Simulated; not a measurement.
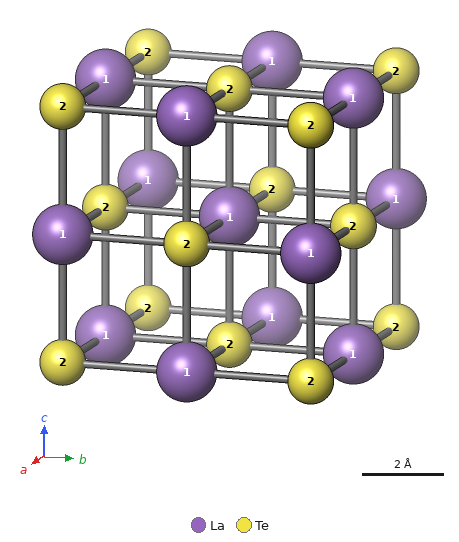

*The input geometry (ball-and-stick view of the cell 4 times as large as that of the calculation, set on its symmetry axes, seen slightly off an axis; atoms are numbered from 1 in the order of the input).*

Near neighbours in the crystal (not all of them lie inside the picture): La has 6 Te at 3.24 Å; Te has 6 La at 3.24 Å.

# Single-point calculation of LaTe

LaTe (Fm-3m, 2 atoms in the cell), computed with DFT, PBE, dispersion d3bj, plane waves, PAW, no spin polarisation.

The structure was built on a prototype by a generator; it need not be a known phase. Figures and captions count atoms from 1; the log counts them from 0 in places.

## What the program printed
```
Warning: crystal.symmetry: narrowed to the stabiliser of the k-point mesh — unitary ops 48 → 4; excluded 44 operations that carry a point of the 8×8×11 mesh (shift [0, 0, 0]) off the mesh (the run samples exactly the mesh kpoints.mp_grid names, as under crystal.symmetry.detect: false, and its converged state has the mesh's symmetry, not the crystal's; ε∞, the Born charges and the force constants of a linear response (`dielectric:` by the response, `phonons.method: dfpt`) are averaged over those of the crystal's operations that the state keeps within a tolerance, where `mesh_tensors`, `unaveraged_element` or `gamma_mean_max_change_ev_ang2` stands beside them; a row that `dielectric.field_direction` solves alone is averaged likewise, with nothing beside; a Γ-centred mesh of equal divisions is mapped onto itself by every operation and keeps the whole group, as does a half-shifted one under kpoints.further_shifts: images)
Engine: dft, aarch64-unknown-linux-gnu
Pseudopotentials: kind: paw
Pseudopotential: La, paw, valence charge 11, recommended cutoff 420 eV (normal), La.paw
Pseudopotential: Te, paw, valence charge 16, recommended cutoff 420 eV (normal), Te.paw
Functional definition: PBE
  parameter kappa = 0.804
  parameter beta = 0.06672455060314922
  exchange = pbe_x(kappa = kappa, mu = beta*pi^2/3)
  correlation = pbe_c(beta = beta)
Crystal: 2 atoms, lattice volume = 68.239 Å³
Basis set: ecut = 420 eV, 1363 PW (Γ), exchange–correlation on 64×64×64 points (8 copies of the dense FFT grid, shifted against one another)
Bands: 18, of which v1, the nominal top of the filled ones, is band 14 counted from 1 (13 counted from 0)
Symmetry: 4 space group operations
k-points: 201 of 704
Non-local potential: La, projectors of the file, l = 0: 3, l = 1: 2, l = 2: 2, l = 3: 3
Non-local potential: Te, projectors of the file, l = 0: 2, l = 1: 2, l = 2: 2, l = 3: 2
PAW form: soft (Blöchl's): semilocal exchange-correlation on the pseudo side does not see the compensation charge
PAW one-centre angular grid: La, 590 points (default); XC on 64 Gauss nodes
PAW one-centre angular grid: Te, 590 points (default); XC on 64 Gauss nodes
Initial density: superposition of atomic densities (neutral atoms: chi_scale 0, normalization atom), corrected by the library's trained network
Initial wavefunctions: pseudopotential atomic-orbital guess
Functional: x = pbe(κ = 0.804, μ = 0.2195149727645171), c = pbe(β = 0.06672455060314922)
SCF iter   1: F=—  HF=-13234.109244 eV  |F-HF|=—  |Δ(HF+E_count)|=         —  Δρ=1.88e-3  dr2=2.38e-3  ethr=1.77e-3  ⟨swp⟩=5.4  Hψ=15979  notcnv=0
preconditioner: auto → Kerker (q_TF=auto, 2.338 Å⁻¹)  [metal: Δε(μ)=0.013 eV  Ē_g=6.132 eV  σ=0.150 eV  W_gap=0.06  n_scr=14 (ndim 8)  ℏωp=13.5 eV  f_vac=0.000  D(μ)=1.63/eV (n_scr^D=14)]
SCF iter   2: F=—  HF=-13234.107681 eV  |F-HF|=—  |Δ(HF+E_count)|=   1.56e-3  S|Δr|=    0.00e0  Δρ=8.11e-4  dr2=5.85e-4  ethr=8.83e-6  ⟨swp⟩=2.0  Hψ=8758  notcnv=0  defer=3
SCF iter   3: F=—  HF=-13234.107648 eV  |F-HF|=—  |Δ(HF+E_count)|=   3.33e-5  S|Δr|=    0.00e0  Δρ=3.14e-4  dr2=1.06e-4  ethr=2.17e-6  ⟨swp⟩=3.0  Hψ=6435  notcnv=0  defer=3
SCF iter   4: F=—  HF=-13234.107663 eV  |F-HF|=—  |Δ(HF+E_count)|=   1.52e-5  S|Δr|=    0.00e0  Δρ=1.44e-4  dr2=2.50e-5  ethr=3.92e-7  ⟨swp⟩=2.6  Hψ=5153  notcnv=0  defer=3
SCF iter   5: F=—  HF=-13234.107668 eV  |F-HF|=—  |Δ(HF+E_count)|=   4.72e-6  S|Δr|=    0.00e0  Δρ=3.73e-5  dr2=1.19e-6  ethr=9.25e-8  ⟨swp⟩=2.0  Hψ=4528  notcnv=0  defer=3
SCF iter   6: F=-13234.107669 eV  HF=-13234.107669 eV  |F-HF|=1.45e-8  |Δ(HF+E_count)|=   5.45e-7  S|Δr|=    0.00e0  Δρ=1.07e-5  dr2=8.24e-8  ethr=3.70e-10  ⟨swp⟩=4.7  Hψ=19361  notcnv=0
SCF 1 converged in 6 iterations: F = -13234.107669 eV  dr2 = 8.24e-8
  greatest PAW one-centre occupation: 0.998 electrons in one spin orbital (limit 2), on the Te atom at site 1 (counted from 0), in its partial waves of l = 2
```

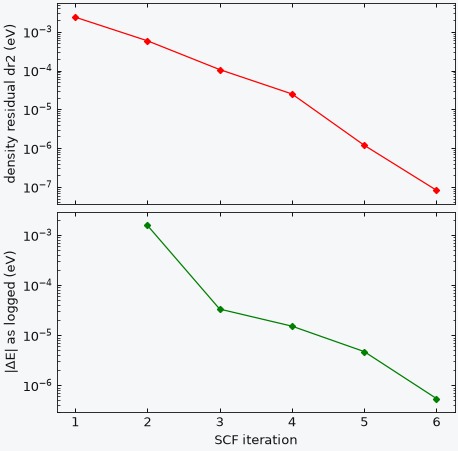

*Convergence of the self-consistent field: density residual dr2 and size of the energy change against the SCF iteration.*

The residual falls at every step.

```
SCF converged after 6 iterations
Stability not checked: this state was not tested for a lower state beside it, because cold or Methfessel-Paxton smearing, or corrected tetrahedra, fill the levels in a way that the test cannot read (fill_not_monotonic; see scf.lower_state_search)
Free energy (F): -13234.107669 eV
Harris-Foulkes:  -13234.107669 eV  (|F-HF|=1.45e-8)
Internal energy: -13234.104834 eV  (E = F + TS)
E sigma→0 (E₀):  -13234.106724 eV
Entropy (-TS):   -0.002834 eV (-1.417 meV/atom)
Fermi energy:    11.249071 eV
Step filling:    the computed levels leave a gap of 0.0016 eV = 0.0 smearing widths at the electron count; against every level under it full and every level over it empty, smearing changes F+E_penalty+E_count by -1.335 meV and its σ→0 estimate by -0.390 meV
--- Per-component energies (eV) ---
  E_band       = -287.410337
  E_kinetic    = 372.408357
  E_local      = -1659.510958  (includes V_loc(G=0)·N_el)
  E_nonlocal   = -212.817113
  E_hartree    = 955.239794
  E_xc         = -263.704026
  E_vxc        = -251.948495  (∫ρ·V_xc dr)
  E_paw        = -10080.608845  (= ΣΔE_a)
  E_vpaw       = -446.015263  (= ΣTr[D̂ρ^β])
  E_aug_tail   = -0.000160  (compensation charges beyond the density's cutoff)
  E_ewald      = -2344.236797
  E_disp       = -0.875087  (pairwise vdW)
  E_smearing   = -0.002834  (= −TS)
  E_closure    = -0.000000  (closes the sum)
  Σ components = -13234.107669   (vs F -13234.107669, Δ=0.00e0)
--- Forces (eV/Å), atoms counted from 1 ---
  atom   1  La     0.00000000     0.00000000     0.00000000
  atom   2  Te    -0.00000000    -0.00000000     0.00000000
  max |Σ_I F_I| component: 5.92e-30 eV/Å
--- Stress (GPa, compression-positive) ---
       -2.159702       0.002972      -0.002820
        0.002972      -2.159702      -0.002820
       -0.002820      -0.002820      -2.115774
  P = ⅓ Tr σ = -2.1451 GPa (-21.451 kbar)
--- Band table (eV; the first three rows and the last of 201) ---
  k-point 0: bands = ["-26.1887", "-26.1877", "-26.1673", "-26.1669", "-26.1663", "-22.2747", "-5.9367", "-5.9330", "-5.9312", "-1.0316", "8.9146", "8.9170", "8.9181", "11.2509", "11.2519", "11.2538", "11.8765", "11.8801"]
  k-point 1: bands = ["-26.1888", "-26.1877", "-26.1672", "-26.1668", "-26.1663", "-22.2725", "-5.9725", "-5.9412", "-5.9395", "-0.9322", "8.2465", "8.8097", "8.8108", "11.0373", "11.5092", "11.5103", "11.9249", "12.1270"]
  k-point 2: bands = ["-26.1891", "-26.1876", "-26.1671", "-26.1666", "-26.1664", "-22.2666", "-6.0536", "-5.9635", "-5.9617", "-0.7209", "7.3318", "8.6263", "8.6273", "10.6106", "12.0118", "12.0130", "12.0468", "12.2666"]
  k-point 200: bands = ["-26.1906", "-26.1882", "-26.1675", "-26.1660", "-26.1654", "-22.2443", "-6.1906", "-6.0453", "-6.0415", "-0.6735", "7.5750", "8.3773", "8.4214", "9.8330", "12.3840", "12.4007", "12.4671", "12.4706"]
```

The run was set up as follows.

## Input file
```yaml
crystal:
  lattice:
    - [4.5868599652, 0.0, 0.0]
    - [0.0, 4.5868599652, 0.0]
    - [2.2934299826, 2.2934299826, 3.2433997858]
  atoms:
    - { symbol: La, position: [0.5, 0.5, 0.0] }
    - { symbol: Te, position: [0.0, 0.0, 0.0] }
basis:
  ecutwfc: 420
kpoints:
  mp_grid: { grid: [8, 8, 11] }
hamiltonian:
  xc: pbe
  dispersion: d3bj
scf:
  occupations: { method: cold, width: 0.15 }
output:
  forces: true
  eigenvalues: true
  stress: true
```

Run as:
```bash
dft run input.yaml --threads 2 --pin off --max-ram 5632MiB --backend cpu --events-out ev --progress --plain --runs-dir out
```

## Results in brief

| quantity | value |
| --- | --- |
| outcome | converged |
| space group (tolerance 0.01 Å) | Fm-3m (225) |
| electrons treated | 27 |
| free energy | −13234.1077 eV |
| Fermi energy | 11.249 eV |
| gap on the k-point mesh | none (metallic) |
| pressure | −2.15 GPa |
| largest force (length of the vector) | under 0.001 eV/Å |
| hardware | 2 threads of Arm Neoverse V1, 24 GiB of memory available, shared host |
| wall time | 7 s (CPU time 14 s) |
| peak memory | 0.5 GiB |

## Notes

Settings chosen away from the usual ones: hamiltonian.dispersion set to d3bj; scf.occupations.method set to cold (from gaussian); scf.occupations.width set to 0.15 (from 0.1). Warnings of the run: the k-point mesh lowers the symmetry that the run can use.
